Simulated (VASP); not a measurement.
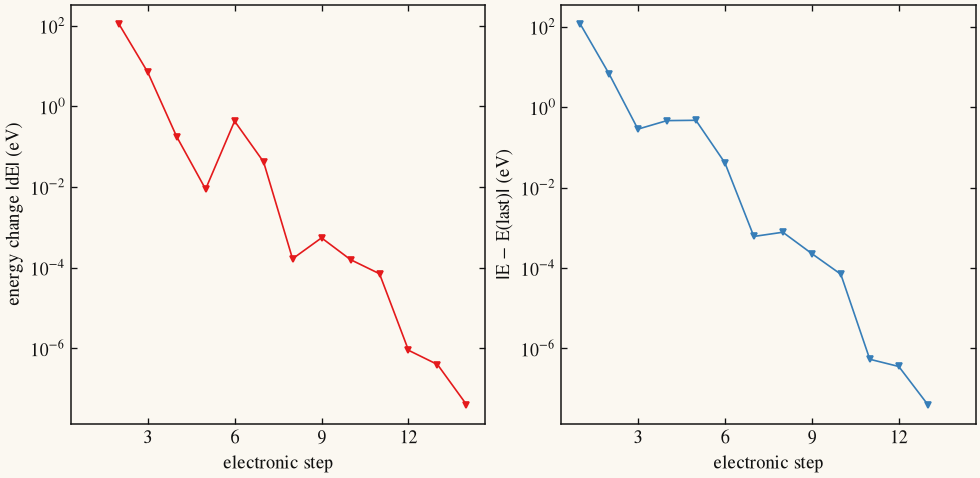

The plot shows the electronic steps of a calculation: energy change |dE|, distance of the free energy from its last value.

InP (2 atoms in the cell), run with VASP.

INCAR
```
ENCUT = 520.000000
SIGMA = 0.020000
EDIFF = 1.00e-07
GGA = PE
PREC = Accurate
IBRION = -1
ISIF = 2
ISMEAR = -1
NBANDS = 16
NSW = 0
LASPH = .TRUE.
LCHARG = .FALSE.
LWAVE = .FALSE.
LREAL = .FALSE.
IVDW = 10
NELM = 67
```

KPOINTS
```
KPOINTS created by Atomic Simulation Environment
0
Gamma
8 8 8
0 0 0
```

POSCAR
```
In P
 1.0000000000000000
     0.0000000000000000    2.8356361294000001    2.8356361294000001
     2.8356361294000001    0.0000000000000000    2.8356361294000001
     2.8356361294000001    2.8356361294000001    0.0000000000000000
 In  P
   1   1
Cartesian
  0.0000000000000000  0.0000000000000000  0.0000000000000000
  1.4178180647000000  1.4178180647000000  1.4178180647000000
```

**Was self-consistency reached?**

The run converged; it took 14 steps. The energy change falls unevenly and jumps up by a factor of two or more twice on the way down, most sharply at step 6 (by a factor of about 50). The jump at step 6 comes where the charge density, held fixed for the first 5 steps, starts to be updated.

**What is the energy change at the start and at the end?**

It starts near 100 and ends near 4 × 10⁻⁸ eV.

Run time: the VASP run behind this (2 atoms in its input) took 26 s of wall time on one MPI rank of Intel Xeon Platinum 8488C. The command was `mpirun -np 1 vasp_std`. The host was shared, so the time is rough.
